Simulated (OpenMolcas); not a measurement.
# C4F6 (SMILES FC1=C(F)C(F)(F)C1(F)F): a chain of runs, part 2 of 3

OpenMolcas 26.06.

## (5) The energy along one coordinate at SC-NEVPT2(2,2)/ANO-R1 (sfX2C, RICD fitting, pt2 variant SC-NEVPT2) (run 4)

Input file step4.input:

```
* C4F6 NEVPT2
>>> EXPORT MOLCAS_PRINT=2
>>> COPY $CurrDir/step2.RasOrb $Project.RasOrb
>>> ForEach K in (1, 2, 3, 4, 5, 6, 7, 8, 9)

&GATEWAY
 Coord=$CurrDir/point$K.xyz
 Basis=ANO-R1
 Group=NoSym
 RICD

&SEWARD

&RASSCF
 FileOrb=$Project.RasOrb
 Spin=1
 Nactel=2 0 0
 Inactive=38
 Ras2=2
 OrbListing=Nothing
 OrbAppear=Compact

&CASPT2
 SC-NEVPT2
 Frozen=10
>>> EndDo
```

Launch:

```bash
$ export MOLCAS_MEM=1860
$ pymolcas step4.input > step4.log
```

Log:

```text
--- Start Module: gateway ---

                                              &GATEWAY

                       available to each process: 1.9 GB of memory, 1 thread

++    Symmetry information:
      ---------------------

                    Character Table for C1

                             E
                    a        1  x, y, xy, Rz, z, xz, Ry, yz, Rx, I
--

++    Basis set information:
      ----------------------

      Basis set label: F.ANO-R...3S2P1D.

      Electronic valence basis set:
      ------------------
      Associated Effective Charge   9.000000 au
      Associated Actual Charge      9.000000 au
      Nuclear Model: Finite nucleus - Gaussian distribution
        Gaussian exponent, Xi/bohr**(-2):  5.35469E+08

      Shell  nPrim  nBasis  Cartesian Spherical Contaminant
         s      13       3        X
         p       8       2        X
         d       4       1                 X

      Basis set label: C.ANO-R...3S2P1D.

      Electronic valence basis set:
      ------------------
      Associated Effective Charge   6.000000 au
      Associated Actual Charge      6.000000 au
      Nuclear Model: Finite nucleus - Gaussian distribution
        Gaussian exponent, Xi/bohr**(-2):  6.80775E+08

      Shell  nPrim  nBasis  Cartesian Spherical Contaminant
         s      12       3        X
         p       7       2        X
         d       3       1                 X

      Basis set label: F.ANO-R...3S2P1D.

      Electronic valence basis set:
      ------------------
      Associated Effective Charge   9.000000 au
      Associated Actual Charge      9.000000 au
      Nuclear Model: Finite nucleus - Gaussian distribution
        Gaussian exponent, Xi/bohr**(-2):  5.35469E+08

      Shell  nPrim  nBasis  Cartesian Spherical Contaminant
         s      13       3        X
         p       8       2        X
         d       4       1                 X

      Basis set label: C.ANO-R...3S2P1D.

      Electronic valence basis set:
      ------------------
      Associated Effective Charge   6.000000 au
      Associated Actual Charge      6.000000 au
      Nuclear Model: Finite nucleus - Gaussian distribution
        Gaussian exponent, Xi/bohr**(-2):  6.80775E+08

      Shell  nPrim  nBasis  Cartesian Spherical Contaminant
         s      12       3        X
         p       7       2        X
         d       3       1                 X

      Basis set label: F.ANO-R...3S2P1D.

      Electronic valence basis set:
      ------------------
      Associated Effective Charge   9.000000 au
      Associated Actual Charge      9.000000 au
      Nuclear Model: Finite nucleus - Gaussian distribution
        Gaussian exponent, Xi/bohr**(-2):  5.35469E+08

      Shell  nPrim  nBasis  Cartesian Spherical Contaminant
         s      13       3        X
         p       8       2        X
         d       4       1                 X

      Basis set label: C.ANO-R...3S2P1D.

      Electronic valence basis set:
      ------------------
      Associated Effective Charge   6.000000 au
      Associated Actual Charge      6.000000 au
      Nuclear Model: Finite nucleus - Gaussian distribution
        Gaussian exponent, Xi/bohr**(-2):  6.80775E+08

      Shell  nPrim  nBasis  Cartesian Spherical Contaminant
         s      12       3        X
         p       7       2        X
         d       3       1                 X

      Basis set label: F.ANO-R...3S2P1D.

      Electronic valence basis set:
      ------------------
      Associated Effective Charge   9.000000 au
      Associated Actual Charge      9.000000 au
      Nuclear Model: Finite nucleus - Gaussian distribution
        Gaussian exponent, Xi/bohr**(-2):  5.35469E+08

      Shell  nPrim  nBasis  Cartesian Spherical Contaminant
         s      13       3        X
         p       8       2        X
         d       4       1                 X
--

++    Molecular structure info:
      -------------------------

                    ************************************************
                    **** Cartesian Coordinates / bohr, angstrom ****
                    ************************************************

     Center  Label                x              y              z                     x              y              z
        1      F1              -0.139197      -4.149300       1.351196             -0.073660      -2.195715       0.715022
        2      C2              -0.165427      -2.097218       0.523511             -0.087540      -1.109800       0.277030
        3      C3              -1.145798      -1.017655      -1.533399             -0.606330      -0.538520      -0.811440
[... 6 lines of this table left out ...]
       10      F10              3.495956       0.376604       1.653057              1.849980       0.199290       0.874760

                    ***************************************
                    *    InterNuclear Distances / bohr    *
                    ***************************************

               1 F1            2 C2            3 C3            4 F4            5 C5            6 F6
    1 F1       0.000000
    2 C2       2.212869        0.000000
    3 C3       4.375081        2.521401        0.000000
    4 F4       5.825618        4.600409        2.458442        0.000000
[... 5 lines of this table left out ...]
   10 F10      5.812853        4.560854        5.800287        8.147144        4.637396        6.531008

               7 F7            8 C8            9 F9           10 F10
    7 F7       0.000000
    8 C8       4.637358        0.000000
    9 F9       6.530878        2.532798        0.000000
   10 F10      5.093498        2.532768        4.087663        0.000000

[... 200 lines left out ...]
      printout of CI-coefficients larger than  0.05 for root  1
[... 12 lines left out ...]
++    Final optimization conditions:
[... 46 lines left out ...]
      Dipole Moment (debye):
[... 136 lines left out ...]
 Compute H0 matrices for state    1
[... 29 lines left out ...]
  FINAL SC-NEVPT2 RESULT:
[... 290 lines left out ...]
      Nuclear repulsion energy =  597.08392739
[... 90 lines left out ...]
      energy=    -748.894333
[... 15 lines left out ...]
      RASSCF energy for state  1                   -748.89433254
[... 102 lines left out ...]
      Natural orbitals for root   1 are written to the RASORB.1 file
[... 92 lines left out ...]
  FINAL PC-NEVPT2 RESULT:
[... 15 lines left out ...]
      Reference energy:        -748.8943325366
[... 357 lines left out ...]
                                         RASSCF iterations: Energy and convergence statistics
[... 22 lines left out ...]
      conf/sym  11     Coeff  Weight
[... 24 lines left out ...]
      Final state energy(ies):
[... 93 lines left out ...]
      Spin density orbitals for root   1 are written to the SPDORB.1 file
[... 93 lines left out ...]
      Reference energy:        -748.8840895198
[... 16 lines left out ...]
      Total energy:            -750.5119786601
[... 362 lines left out ...]
      Convergence after 13 iterations
[... 16 lines left out ...]
      Natural orbitals and occupation numbers for root  1
[... 23 lines left out ...]
::    RASSCF root number  1 Total energy:   -748.84788910
[... 102 lines left out ...]
 ###    WARNING: User changed nr of frozen orbitals.                         ###
[... 84 lines left out ...]
      Total energy:            -750.4694199782
[... 15 lines left out ...]
      Reference weight:           0.71615
[... 225 lines left out ...]
      energy=    -748.798691
[... 15 lines left out ...]
      RASSCF energy for state  1                   -748.79869063
[... 103 lines left out ...]
      Natural orbitals for root   1 are written to the RASORB.1 file
[... 92 lines left out ...]
  FINAL PC-NEVPT2 RESULT:
[... 15 lines left out ...]
      Reference energy:        -748.7986906348
[... 355 lines left out ...]
                                         RASSCF iterations: Energy and convergence statistics
[... 22 lines left out ...]
      conf/sym  11     Coeff  Weight
[... 24 lines left out ...]
      Final state energy(ies):
[... 94 lines left out ...]
      Spin density orbitals for root   1 are written to the SPDORB.1 file
[... 93 lines left out ...]
      Reference energy:        -748.7583111708
[... 16 lines left out ...]
      Total energy:            -750.3511168510
[... 362 lines left out ...]
      Convergence after 11 iterations
[... 16 lines left out ...]
      Natural orbitals and occupation numbers for root  1
[... 23 lines left out ...]
::    RASSCF root number  1 Total energy:   -748.73801305
[... 103 lines left out ...]
 ###    WARNING: User changed nr of frozen orbitals.                         ###
[... 84 lines left out ...]
      Total energy:            -750.3214607101
[... 15 lines left out ...]
      Reference weight:           0.72037
[... 368 lines left out ...]
      Note: transformation to natural orbitals
[... 12 lines left out ...]
      *                                                    Final results                                                     *
[... 20 lines left out ...]
      Von Neumann Entropy (Root   1) =  0.98344
[... 148 lines left out ...]
      Imaginary shift                            0.00
[... 40 lines left out ...]
      Reference weight:           0.72085
[... 27 lines left out ...]
::    SC-NEVPT2 Root  1     Total energy:   -750.31078809
[... 357 lines left out ...]
      printout of CI-coefficients larger than  0.05 for root  1
[... 12 lines left out ...]
++    Final optimization conditions:
[... 46 lines left out ...]
      Dipole Moment (debye):
[... 14 lines left out ...]
++    LoProp analysis:
      ----------------

++    Static properties:
      ------------------

      LoProp Charges per center

                   F1       C2       C3       F4       C5       F6       F7       C8       F9       F10
      Nuclear      9.0000   6.0000   6.0000   9.0000   6.0000   9.0000   9.0000   6.0000   9.0000   9.0000
      Electronic  -9.0002  -6.0516  -5.7501  -9.1912  -5.5059  -9.2520  -9.2520  -5.4902  -9.2534  -9.2534

      Total       -0.0002  -0.0516   0.2499  -0.1912   0.4941  -0.2520  -0.2520   0.5098  -0.2534  -0.2534
--

      Natural Bond Order analysis for root number:  1

++    Natural Bond Order analysis
      ---------------------------
      Based on LoProp computed density
      -------------------------------------------------------------------------------------
      Atom A       Atom B       Bond Order
        C5           C8             0.786
      -------------------------------------------------------------------------------------
      NBO located      1.573 electrons involved in    1 bonds.
      NBO located      1.000 non-bonded electrons on atom F1
      NBO located      1.001 non-bonded electrons on atom F1
      NBO located      1.013 non-bonded electrons on atom F1
      NBO located      0.998 non-bonded electrons on atom C2
      NBO located      0.998 non-bonded electrons on atom C3
      NBO located      1.000 non-bonded electrons on atom F4
      NBO located      0.994 non-bonded electrons on atom C5
      NBO located      1.000 non-bonded electrons on atom F6
      NBO located      1.003 non-bonded electrons on atom F6
      NBO located      1.000 non-bonded electrons on atom F7
      NBO located      0.993 non-bonded electrons on atom C8
      NBO located      1.000 non-bonded electrons on atom F9
      NBO located      1.000 non-bonded electrons on atom F10
      NBO located      0.995 non-bonded electrons on atom F10
      NBO located      0.990 non-bonded electrons on atom F10
      The remaining   25.591 electrons are to be considered as diffuse
--

--

      Average orbitals are written to the RASORB file
      Natural orbitals for root   1 are written to the RASORB.1 file
      Spin density orbitals for root   1 are written to the SPDORB.1 file

--- Stop Module: rasscf /rc=_RC_ALL_IS_WELL_ ---
--- Module rasscf spent 14 seconds ---

--- Start Module: caspt2 ---

                                              &CASPT2

                       available to each process: 1.9 GB of memory, 1 thread

 ###############################################################################
 ###    WARNING: User changed nr of frozen orbitals.                         ###
 ###############################################################################

++    Wave function specifications:
      -----------------------------

      Number of closed shell electrons          56
      Number of electrons in active shells       2
      Max number of holes in RAS1 space          0
      Max number of electrons in RAS3 space      0
      Number of inactive orbitals               28
      Number of active orbitals                  2
      Number of secondary orbitals             100
      Spin quantum number                      0.0
      State symmetry                             1
      Number of CSFs                             3
      Number of CASSCF root(s) available         1
      NEVPT2 state passed to geometry opt.       1
      A file JOBMIX will be created
      This is a CASSCF or RASSCF reference function
--

++    Orbital specifications:
      -----------------------

      Symmetry species                           1
                                                 a
      Frozen orbitals                           10
      Inactive orbitals                         28
      Active orbitals                            2
      Secondary orbitals                       100
      Deleted orbitals                           0
      Number of basis functions                140
--

++    NEVPT2 specifications:
      ----------------------

      Type of calculation                        SS-NEVPT2
      Internal contraction for energies          partially and strongly contracted
                                                 (PC-NEVPT2 and SC-NEVPT2)
      Denominator threshold for SC-NEVPT2        1.00E-09
      Fock operator                              state-specific
      0th-order Hamiltonian                      DYALL
      IPEA shift                                 0.00
      Real shift                                 0.00
      Imaginary shift                            0.00
      The input orbitals will be transformed to quasi-canonical
--

--------------------------------------------------------------------------------
 Estimated memory requirements:
  POLY3 :                   250070
  RHS:                     4418200
  SIGMA :                  4350600
  PRPCTL:                        0
 Available workspace:    232474588

++ NEVPT2 computation for group   1

********************************************************************************
 Multi-State initialization phase begins for group   1
--------------------------------------------------------------------------------
********************************************************************************
 Compute H0 matrices for state    1
--------------------------------------------------------------------------------
--------------------------------------------------------------------------------
 H0 matrices have been computed.

********************************************************************************
  NEVPT2 EQUATION SOLUTION
--------------------------------------------------------------------------------

  Total nr of NEVPT2 parameters:
   Before reduction:     4683320
   After  reduction:     4655112

 Variance of |WF0>:       7.8799745074
-----------------------------------------------------------------------------------------------------------------------------

  FINAL PC-NEVPT2 RESULT:

      Reference energy:        -748.7301953603
      E2 (Non-variational):      -1.5782170482
      E2 (Variational):          -1.5782170482
      Total energy:            -750.3084124085
      Residual norm:              0.0000000000
      Reference weight:           0.72104

      Contributions to the PC-NEVPT2 correlation energy
      Active & Virtual Only:         -0.0000086452
      One Inactive Excited:          -0.0836765954
      Two Inactive Excited:          -1.4945318076

  FINAL SC-NEVPT2 RESULT:

      Reference energy:        -748.7301953603
      E2 (Non-variational):      -1.5782057975
      E2 (Variational):          -1.5782057975
      Total energy:            -750.3084011578
      Residual norm:              0.0000000000
      Reference weight:           0.72106

      Contributions to the SC-NEVPT2 correlation energy
      Active & Virtual only:         -0.0000086930
      One Inactive Excited:          -0.0836653988
      Two Inactive Excited:          -1.4945317057

   (Skip denominator check etc. with SC-NEVPT2 wavefunction)

   (Skipping property calculation,
    use PROP keyword to activate)
--

  Total SC-NEVPT2 energies:
::    SC-NEVPT2 Root  1     Total energy:   -750.30840116

  A NEW JOBIPH FILE NAMED 'JOBMIX' IS PREPARED.
********************************************************************************
--- Stop Module: caspt2 /rc=_RC_ALL_IS_WELL_ ---
--- Module caspt2 spent 6 seconds ---

>>> END FOREACH

.##################.
.# Happy landing! #.
.##################.

    Timing: Wall=355.10 User=339.42 System=14.51
```

Run time: 5.9 min. Hardware: 1 thread of Intel Xeon Platinum 8259CL at 2.50GHz (Skylake/Cascade Lake), shared host; peak memory 0.19 GiB.

The scan, from its lowest point:

| C2–F1 (Å) | energy (kJ/mol) |
| --- | --- |
| 1.171 | 61.2 |
| 1.301 | 0.0 |
| 1.431 | 30.8 |
| 1.626 | 143.1 |
| 1.886 | 307.2 |
| 2.212 | 453.2 |
| 2.602 | 531.5 |
| 3.122 | 559.0 |
| 3.903 | 565.3 |

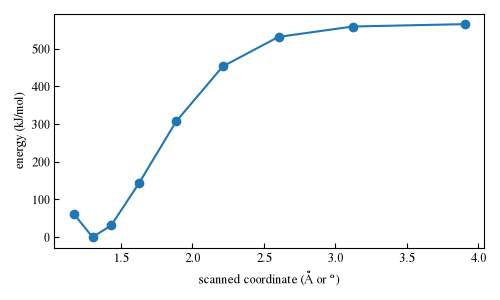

Energy along the scan.

[end of part 2 of 3]
